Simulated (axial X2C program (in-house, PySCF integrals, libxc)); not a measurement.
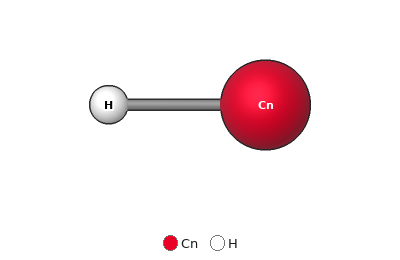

The molecule at the reference distance of 1.650 Å.

# Relativistic diatomic calculation, with input and output: CnH

- system: CnH. The reference is closed-shell CnH⁺; the roots are the vertical energy changes on adding an electron to it, which gives states of CnH. The distance is the PBE0 minimum at charge 0.
- method: EOM-EA-CCSD, two-component X2C with atomic mean-field Coulomb and Gaunt terms, Cn dyall-acv3z, H dyall-av3z (cores contracted) (axial X2C program (in-house, PySCF integrals, libxc))

### The input
```
{"zs": [112, 1], "q": 0, "bas": ["dyall-acv3z", "dyall-av3z"], "r0": 1.54, "eom": "ea", "thr": -2.0, "nmax": 92, "grid": [1, 0.96, 1.045, 0.92, 1.09, 1.15]}
```

The line is the task of a batch: nuclear charges, charge, bases, a first guess of the distance and further settings. This report covers the levels named above. The log is that of the reference distance 1.65 Å.

The run was one of a batch that the task file lists, launched with:
```bash
python <driver script> task.json out
```

### The program's output
```
two-component X2C + atomic mean field  HF
basis functions 249  fitting functions 1110  grid points 5065
iter        total energy     max residual
   1     -47241.772560565     2.32e+00
   2     -47241.820049117     1.90e-02
   3     -47241.820695174     2.85e-03
   4     -47241.820793282     3.01e-03
   5     -47241.820844344     3.62e-04
   6     -47241.820858996     1.67e-04
   7     -47241.820861111     7.21e-05
   8     -47241.820861462     4.07e-05
   9     -47241.820861627     1.85e-05
  10     -47241.820861682     6.98e-06
  11     -47241.820861695     2.95e-06
  12     -47241.820861696     8.06e-07
converged
one-electron -63439.80032312  Coulomb 16930.72563207  exact exchange -706.28613869  xc functional 0.00000000  nuclear repulsion 35.91990765  atomic mean-field constant -62.37993961
correlated 12  virtual 282  natural virtual 92  E(MP2) -0.416902465  MP2 remainder -0.046372806
iter   CCSD correlation   residual
   1     -0.339372500   1.26e-01
   2     -0.349794343   4.40e-02
   3     -0.351609044   1.85e-02
   4     -0.351655586   5.29e-03
   5     -0.351711194   2.14e-03
   6     -0.351713115   7.18e-04
   7     -0.351712938   2.62e-04
   8     -0.351715407   9.80e-05
   9     -0.351713061   3.82e-05
  10     -0.351713590   1.26e-05
  11     -0.351713329   5.21e-06
  12     -0.351713483   2.22e-06
  13     -0.351713474   8.50e-07
(T) -0.012330027432074496  T1 0.0278  D1 0.0597  max T2 0.052
EOM-EA-CCSD roots
2*Omega      energy/Eh   energy/eV  one-particle weight
    1      -0.31468781     -8.5631      0.967
    1      -0.19413508     -5.2827      0.974
    1      -0.10769440     -2.9305      0.988
    1      -0.07555699     -2.0560      0.987
    1      -0.06605467     -1.7974      0.415
    3      -0.14901228     -4.0548      0.980
    3      -0.08005624     -2.1784      0.006
    3      -0.05513541     -1.5003      0.996
    3      -0.03581423     -0.9746      0.985
    5      -0.07438569     -2.0241      0.000
    5      -0.02524951     -0.6871      0.991
    7       0.01410616      0.3838      0.000
```

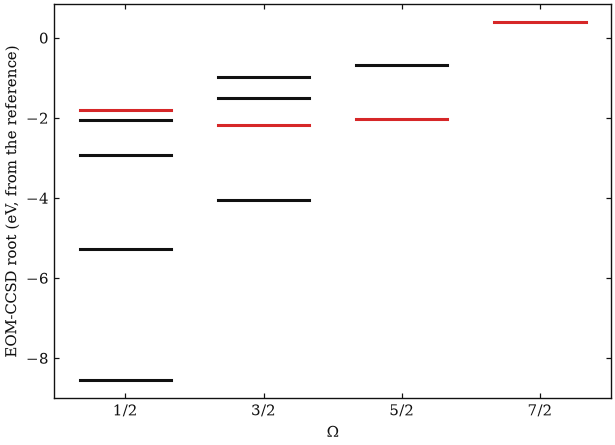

EOM-CCSD roots by Ω at 1.65 Å; roots whose one-particle weight is under 0.8 have the second colour. The lowest has Ω = 1/2 and lies at −8.563 eV, with one-particle weight 0.97. 4 of the 12 roots are less well described at this level.

### Key numbers

- outcome: converged
- HF energy of the reference CnH⁺: −47241.82086 hartree
- MP2 energy of the reference CnH⁺: −47242.23776 hartree
- CCSD energy of the reference CnH⁺ (with the MP2 share of the virtual spinors left out of the coupled-cluster step): −47242.21895 hartree
- CCSD(T) energy of the reference CnH⁺: −47242.23128 hartree
- T1 diagnostic (spinor form; for a closed shell √2 times the usual value): 0.028
- hardware: 1 thread of Arm Neoverse N1, 16 GiB of memory available, shared host
- wall time: 21 s
- peak memory: 0.77 GiB
